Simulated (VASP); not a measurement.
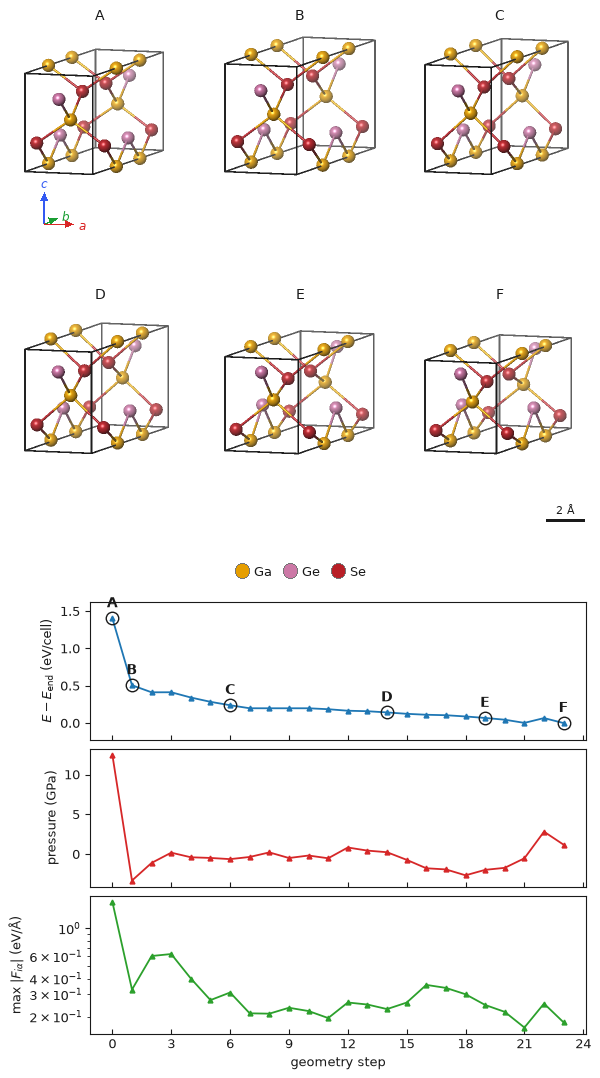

Frames of a relaxation of solid Ga$_{2}$GeSe$_{2}$ (a generated structure, set up in Imm2), marked on the history of the run. Style: ball-and-stick. Shown: the conventional cell (2 times the calculation's cell), slightly off an axis. Lengths and directions refer to the drawn axes.

The run lets cell and atoms move.

Theory: Kohn-Sham DFT of a periodic cell, PBE, VASP PAW PBE potentials, recommended (VASP).

The input:
```
SYSTEM = Ga2GeSe2
ALGO     = Fast           ! electronic algorithm
EDIFF    = 1E-4           ! SCF threshold, eV
EDIFFG   = -0.08          ! ionic threshold
ENCUT    = 520            ! plane-wave cutoff, eV
GGA      = PE             ! functional
IBRION   = 2              ! ionic algorithm
ISIF     = 3              ! what is computed and relaxed
ISMEAR   = 0              ! smearing method
LASPH    = .True.         ! aspherical terms in the spheres
LCHARG   = .False.        ! write CHGCAR
LREAL    = .False.        ! projectors in reciprocal space
LWAVE    = .False.        ! write WAVECAR
NELM     = 60             ! most SCF steps
NSW      = 24             ! ionic steps
PREC     = Normal         ! precision mode
SIGMA    = 0.15           ! smearing width, eV
```

Launched with:
```bash
cat potpaw_PBE.64/Ga_d/POTCAR potpaw_PBE.64/Ge_d/POTCAR potpaw_PBE.64/Se/POTCAR > POTCAR
mpirun -np 1 vasp_std > vasp.out
```

**Describe the path.**

The relaxation stopped without meeting its thresholds, so the last structure isn't shown to be converged. After 23 geometry steps the energy has fallen by 1.404 eV per cell of the calculation. The largest force component goes from 1.6 to 0.18 eV/Å. The pressure goes from 12.47 to 1.18 GPa. The atom that moves furthest relative to the cell is the Ge atom (0.56 Å along +c). Largest moves by element: Ge 0.56 Å, Se 0.41 Å, Ga 0.13 Å. The drawn cell changes as follows: a 3.850 → 4.062 Å (+5.5 %), b 11.500 → 12.150 Å (+5.7 %), c 5.300 → 4.873 Å (−8.1 %); the volume changes by +2.5 %. Near-neighbour distances that change, for instance: Ga–Se 2.337 → 2.595 Å, Ga–Ge 2.330 → 2.567 Å, Ga–Se 2.329 → 2.512 Å. Among the angles between lasting bonds that change: Ga–Ge–Ga 110.7° → 95.8°, Ga–Se–Ga 108.8° → 99.5°, Ge–Ga–Se 110.7° → 118.8°. The space group stays Imm2 (No. 44). From step 0 to 1: Se atoms move most (0.10 Å), volume +28.7 %, energy −0.897 eV per cell of the calculation. From step 1 to 6: Se atoms move most (0.09 Å), volume −10.2 %, energy −0.268 eV per cell of the calculation. From step 6 to 14: the Ge atom moves most (0.12 Å), volume −4.8 %, energy −96.3 meV per cell of the calculation. From step 14 to 19: the Ge atom moves most (0.30 Å), volume +0.3 %, energy −74.2 meV per cell of the calculation. From step 19 to 23: the Ge atom moves most (0.07 Å), volume −7.2 %, energy −68.7 meV per cell of the calculation.

The PBE cell relaxation behind this (5 atoms in its input) lasted 22 min of wall time on one MPI rank of Intel Xeon Platinum 8259CL (Skylake/Cascade Lake). The host was shared with other jobs.
